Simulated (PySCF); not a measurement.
```xyz
17
charge 0, multiplicity 1
Ti   -0.2670   -0.4912   -1.3300
C     0.3349    0.5377    0.6754
C     1.1854    1.7626    0.6519
C    -1.0848    0.4936    0.6196
C    -1.4946   -0.8581    0.6057
C    -0.3314   -1.6671    0.6787
C     0.7892   -0.8100    0.7274
H     2.1577    1.5560    0.1841
H     1.3658    2.1243    1.6770
H     0.6970    2.5691    0.0871
H    -1.7406    1.3585    0.5449
H    -2.5170   -1.2183    0.5016
H    -0.3077   -2.7548    0.6474
H     1.8315   -1.1230    0.7472
Br    1.9310   -0.4937   -2.2070
Br   -1.2818    1.3583   -2.3927
Br   -1.2963   -2.3445   -2.3579
```

Work out the structure from the coordinates.

The molecule is C6H7Br3Ti. Its SMILES string is `C[c-]12->[Ti+]345([Br])([Br])([Br])<-[cH]([cH]->3[cH]->41)[cH]->52`. Coordination, clear cases only: 1 C tetrahedral.

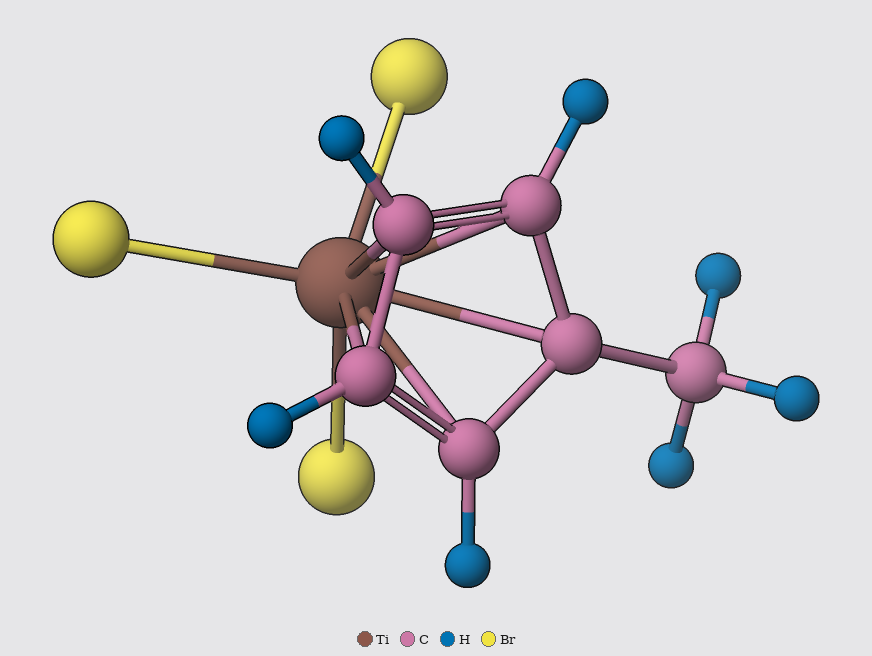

The picture comes from a calculation with PySCF.

Timing: the PySCF run behind this (17 atoms in its input) took 94 s of wall time on 2 threads of Intel Xeon at 2.6 GHz, with a peak memory of 3.1 GiB. The host was shared with other jobs.
